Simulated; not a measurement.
**BBr₂H (SMILES BrBBr): density, localisation and related maps**

Input

```
crystal:
  periodic: [false, false, false]
  atoms:
    - {symbol: B, position_ang: [-0.683760, -2.675653, 3.145320]}
    - {symbol: Br, position_ang: [0.448520, -1.961706, 1.807709]}
    - {symbol: Br, position_ang: [-0.948278, -1.785983, 4.794411]}
    - {symbol: H, position_ang: [-1.246502, -3.715694, 2.943332]}
basis:
  gaussian: {orbitals: def2-TZVPD}
hamiltonian: {xc: pbe0}
output: {forces: true, orbitals: {seedname: orbitals}}
```

Run with:

```sh
dft run input.yaml --threads 2 --pin off --max-ram 5220MiB --events-out events.jsonl --progress --plain --runs-dir runs
```

Geometry: PBE0-D4/def2-SVP.

These are results of an electronic-structure code, isolated molecule in a Gaussian basis; Kohn-Sham density functional theory, functional PBE0, not measurements.

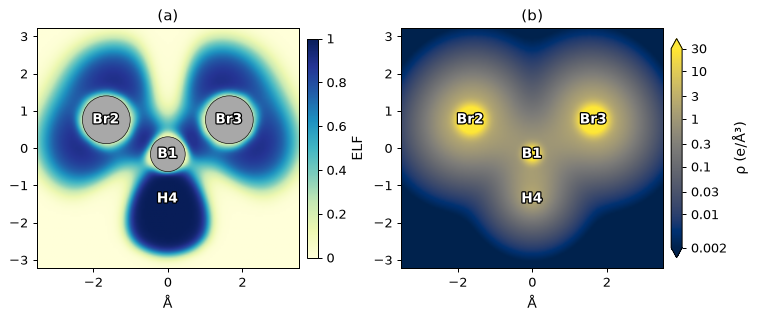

Figure 1. (a) ELF; (b) electron density on the molecular plane. Grey discs cover the atomic cores in the ELF map.

> Interpret the plot.

The plane passes through B, Br and H nuclei.
B–Br (1.89 Å): ρ at the midpoint is about 1.2 e/Å³; the ELF peaks at about 0.90 between the atoms, as expected for a polar covalent bond.
B–H (1.20 Å): the density is about 1.3 e/Å³ at the midpoint; the ELF climbs to about 1 towards the hydrogen, as it does in any bond to H; an ordinary covalent bond to hydrogen.
The ELF also peaks beside Br2 and Br3, away from the bonds: lone-pair regions.

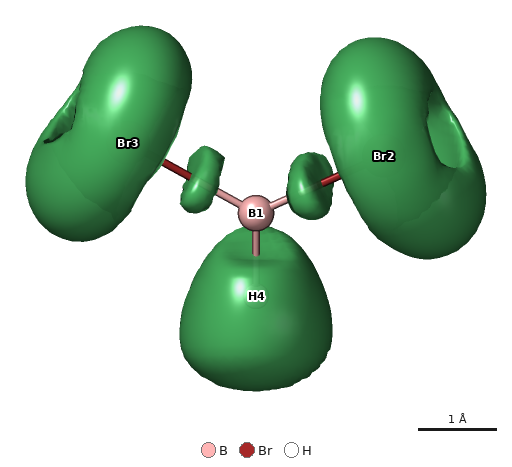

Figure 2. Isosurface of the electron localisation function at 0.8 (green), seen at a tilt. Only the valence region is drawn (cores and ρ < 0.01 e/Å³ removed).

> What do the ELF domains correspond to?

At this value the surface marks out two regions between bonded B–Br atoms (shared pairs), one region around a hydrogen nucleus and two rings or bowls of non-bonding electrons around Br.

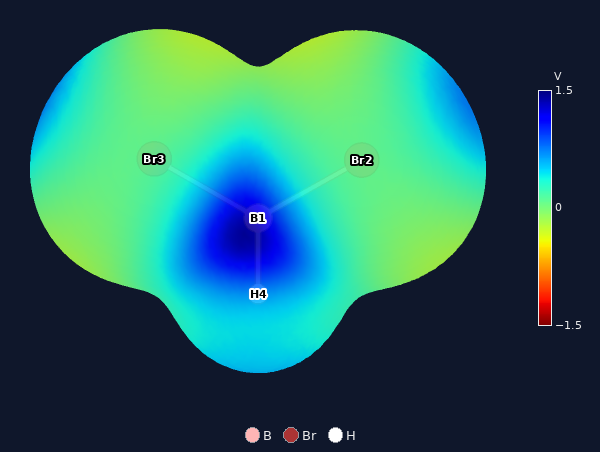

Figure 3. The electrostatic potential painted on the density surface at 0.002 e/bohr³, seen across its widest extent; the colour scale runs from red (negative) to blue (positive).

> Which sites attract a positive test charge, and which a negative one?

A positive charge is drawn to the negative regions and a negative charge to the positive ones. The most negative region (about −0.2 V) lies over Br2 and Br3, the most positive (about +1.4 V) over B1. Br2 shows a σ-hole: about +0.7 V at the tip opposite its bond, against about −0.1 V on its flanks. Br3 shows a σ-hole: about +0.7 V at the tip opposite its bond, against about −0.1 V on its flanks.

> How polar is the molecule by this calculation?

Its dipole moment is 0.36 D.

The run behind this (4 atoms in its input) needed 4.5 s (wall time) on 2 threads of Arm Neoverse V2. The host was shared with other jobs. The program was a development build.
